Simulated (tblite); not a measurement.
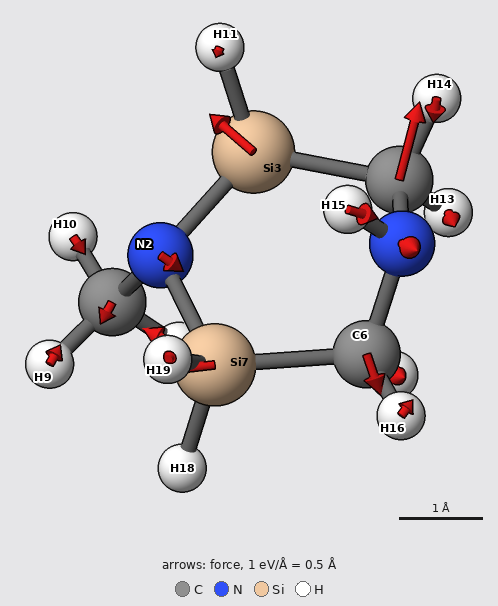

Starting geometry of C₃H₁₂N₂Si₂ with the computed forces as red arrows. A ball-and-stick model, seen at a tilt.

Method: GFN2-xTB geometry optimisation, gas phase (tblite 0.8.0). 

What follows when this structure is relaxed?

It isn't relaxed: the largest force vector, on a C atom, is 2.01 eV/Å. The final displacements have little in common with the starting forces (cosine between the two patterns 0.12). After 121 geometry steps the energy has fallen by 21.7 kcal/mol. The atom that moves furthest after the best rigid fit is an H atom (1.26 Å). By element the largest moves are H 1.26 Å, Si 0.60 Å, C 0.57 Å, N 0.54 Å. Some distances before and after: C–Si 1.852 → 1.911 Å, N–Si 1.766 → 1.735 Å, C–H 1.123 → 1.092 Å, H–N 1.044 → 1.016 Å. Among the angles between lasting bonds that change: C–N–Si 107.7° → 116.7°, Si–N–Si 116.2° → 125.2°, N–C–H 115.2° → 106.8°. Among other motions, torsion angles change about C–Si by about 25°, C–N by about 20°.

Cost: the GFN2-xTB geometry optimisation behind this (19 atoms in its input) took 1.6 s (wall time) on one thread of Arm Neoverse N1, with a peak memory of 0.18 GiB. The host was shared, so the time is rough.
